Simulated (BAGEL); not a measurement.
# BH2ClO2 (SMILES OB(O)Cl): PBE0/6-311+G(d,p) (density fitting with qzvpp-jkfit)

Aim: the energy change on altering one bond length of BH2ClO2 at PBE0/6-311+G** (density fitting with qzvpp-jkfit), from 2 runs. 

The calculation is run with BAGEL 1.2.2.

1 further run of the same task is left out (set aside as unsound or not needed).

## Step 1: The molecule

BH2ClO2: 6 atoms, total charge 0, spin state singlet. SMILES: `OB(O)Cl`. Geometry: relaxed at PBE0-D4/def2-TZVP. This is one conformer, not always the lowest.

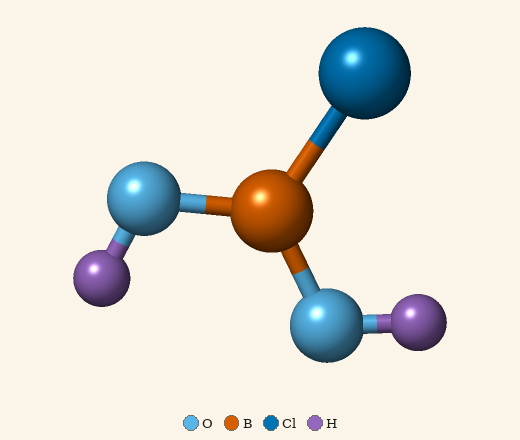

Viewed from a chosen angle; oxygen blue, boron orange, chlorine blue, hydrogen purple.

## Step 2: The energy at PBE0/6-311+G(d,p) (density fitting with qzvpp-jkfit)

dft.json reads:

```json
{ "bagel": [

{
  "title": "molecule",
  "basis": "6-311+gss.json",
  "df_basis": "qzvpp-jkfit",
  "angstrom": true,
  "geometry": [
    { "atom": "O", "xyz": [       0.157800,       1.025400,      -0.442100 ] },
    { "atom": "B", "xyz": [      -0.128000,      -0.227600,      -0.007300 ] },
    { "atom": "O", "xyz": [       0.609200,      -0.813900,       0.958100 ] },
    { "atom": "Cl", "xyz": [      -1.481400,      -1.141400,      -0.691700 ] },
    { "atom": "H", "xyz": [      -0.434400,       1.336500,      -1.130000 ] },
    { "atom": "H", "xyz": [       1.319000,      -0.243000,       1.267000 ] }
  ]
},

{
  "title": "ks",
  "xc_func": "pbe0"
},

{
  "title": "print",
  "file": "orbitals.molden",
  "orbitals": true
}

]}
```

The basis set 6-311+G** is read from a file made from the Basis Set Exchange's data (not shown).

Launch:

```
BAGEL_NUM_THREADS=1 BAGEL dft.json > dft.out
```

Log:

```text
* using 1 threads per process

  ===============================================================
  ===============================================================

  *** Geometry ***

  { "atom" : "O", "xyz" : [      0.298199,      1.937725,     -0.835448 ] },
  { "atom" : "B", "xyz" : [     -0.241885,     -0.430102,     -0.013795 ] },
  { "atom" : "O", "xyz" : [      1.151221,     -1.538048,      1.810547 ] },
  { "atom" : "Cl", "xyz" : [     -2.799440,     -2.156933,     -1.307124 ] },
  { "atom" : "H", "xyz" : [     -0.820897,      2.525619,     -2.135391 ] },
  { "atom" : "H", "xyz" : [      2.492549,     -0.459203,      2.394283 ] },

  Number of auxiliary basis functions:      393

  Since a DF basis is specified, we compute 2- and 3-index integrals:
    o Being stored without compression. Storage requirement is 0.037 GB

  Number of basis functions:      108
  Number of electrons      :       40

    * METHOD: MOLECULE                             0.15

  *** Kohn-Sham DFT ***

    * Removing 10587 points whose weight is below 1.00e-10
    * Grid points: 78849

  === Nuclear Repulsion ===
   144.9028822971

       - DIIS with orbital gradients will be used.

  === KS iteration (pbe0 / 6-311+gss.json) ===
      0       -588.51859706          0.24277215           0.27
      1       -596.86584754          0.21885825           0.26
      2       -605.39729364          0.19798844           0.26
      3       -627.55197035          0.14288438           0.26
      4       -635.88411079          0.04061570           0.26
      5       -636.50744230          0.01309482           0.26
      6       -636.54106530          0.00922606           0.26
      7       -636.57663737          0.00306772           0.26
      8       -636.57928323          0.00041021           0.26
      9       -636.57932286          0.00022648           0.26
     10       -636.57933989          0.00004682           0.26
     11       -636.57934080          0.00000663           0.26
     12       -636.57934081          0.00000283           0.26
     13       -636.57934081          0.00000131           0.26
     14       -636.57934081          0.00000040           0.26
     15       -636.57934081          0.00000015           0.26
     16       -636.57934081          0.00000002           0.26
     17       -636.57934081          0.00000003           0.26
     18       -636.57934081          0.00000000           0.26
    * SCF iteration converged.

    * Permanent dipole moment:
           (   -0.304892,    -0.746239,     0.141076) a.u.

    * METHOD: KS                                   5.27

    * METHOD: PRINT                                0.02

  ===============================================================
```

Wall time 5.7 s (1 thread of Arm Neoverse V2, shared host); peak memory 0.4 GiB.

## Step 3: The distorted shape at the same level

dft.json reads:

```json
{ "bagel": [

{
  "title": "molecule",
  "basis": "6-311+gss.json",
  "df_basis": "qzvpp-jkfit",
  "angstrom": true,
  "geometry": [
    { "atom": "O", "xyz": [   -0.055133,    0.854136,   -0.534767 ] },
    { "atom": "B", "xyz": [   -0.340933,   -0.398864,   -0.099967 ] },
    { "atom": "O", "xyz": [    0.396267,   -0.985164,    0.865433 ] },
    { "atom": "Cl", "xyz": [   -1.694333,   -1.312664,   -0.784367 ] },
    { "atom": "H", "xyz": [   -0.647333,    1.165236,   -1.222667 ] },
    { "atom": "H", "xyz": [    1.319000,   -0.243000,    1.267000 ] }
  ]
},
{
  "title": "ks",
  "xc_func": "pbe0"
},
{
  "title": "print",
  "file": "orbitals.molden",
  "orbitals": true
}

]}
```

The basis set 6-311+G** is read from a file made from the Basis Set Exchange's data (not shown).

Launch:

```
BAGEL_NUM_THREADS=1 BAGEL dft.json > dft.out
```

Log:

```text
* using 1 threads per process

  ===============================================================
  ===============================================================

  *** Geometry ***

  { "atom" : "O", "xyz" : [     -0.104186,      1.614083,     -1.010563 ] },
  { "atom" : "B", "xyz" : [     -0.644270,     -0.753744,     -0.188910 ] },
  { "atom" : "O", "xyz" : [      0.748836,     -1.861690,      1.635431 ] },
  { "atom" : "Cl", "xyz" : [     -3.201825,     -2.480575,     -1.482239 ] },
  { "atom" : "H", "xyz" : [     -1.223282,      2.201977,     -2.310506 ] },
  { "atom" : "H", "xyz" : [      2.492549,     -0.459203,      2.394283 ] },

  Number of auxiliary basis functions:      393

  Since a DF basis is specified, we compute 2- and 3-index integrals:
    o Being stored without compression. Storage requirement is 0.037 GB

  Number of basis functions:      108
  Number of electrons      :       40

    * METHOD: MOLECULE                             0.14

  *** Kohn-Sham DFT ***

    * Removing 10288 points whose weight is below 1.00e-10
    * Grid points: 79148

  === Nuclear Repulsion ===
   143.4948997317

       - DIIS with orbital gradients will be used.

  === KS iteration (pbe0 / 6-311+gss.json) ===
      0       -588.50628690          0.23866266           0.27
      1       -598.36975370          0.22047595           0.26
      2       -608.82776011          0.17376321           0.26
      3       -619.87323805          0.16044080           0.26
      4       -635.98656532          0.03206980           0.26
      5       -636.20084413          0.02993724           0.25
      6       -636.52581163          0.00546566           0.25
      7       -636.53383316          0.00113979           0.26
      8       -636.53419202          0.00076342           0.25
      9       -636.53442787          0.00015138           0.26
     10       -636.53443367          0.00005280           0.26
     11       -636.53443448          0.00001485           0.26
     12       -636.53443457          0.00000275           0.25
     13       -636.53443458          0.00000059           0.26
     14       -636.53443458          0.00000034           0.26
     15       -636.53443458          0.00000009           0.26
     16       -636.53443458          0.00000003           0.26
     17       -636.53443458          0.00000002           0.26
     18       -636.53443458          0.00000000           0.25
    * SCF iteration converged.

    * Permanent dipole moment:
           (   -0.399198,    -0.805534,     0.090989) a.u.

    * METHOD: KS                                   5.20

    * METHOD: PRINT                                0.02

  ===============================================================
```

It took 5.7 s on 1 thread of Arm Neoverse V2, shared host; peak memory 0.4 GiB.

## Step 4: Summary of results

At PBE0/6-311+G** (density fitting with qzvpp-jkfit):

```
                                                         quantity          value
                                        first shape: total energy  -636.57934 Eh
                                       first shape: dipole moment         2.08 D
                                         first shape: HOMO energy       -9.22 eV
                                         first shape: LUMO energy       -0.29 eV
                                       first shape: HOMO–LUMO gap        8.93 eV
                                    distorted shape: total energy  -636.53443 Eh
                                   distorted shape: dipole moment         2.30 D
                                     distorted shape: HOMO energy       -9.18 eV
                                     distorted shape: LUMO energy       -1.28 eV
                                   distorted shape: HOMO–LUMO gap        7.89 eV
energy change with the O3–H6 bond stretched from 0.962 to 1.250 Å       1.222 eV
```

**Reading.** With the O3–H6 bond stretched from 0.962 to 1.250 Å the energy rises by 1.22 eV (28 kcal/mol). The first shape isn't relaxed at this level, so the change isn't measured from a minimum.
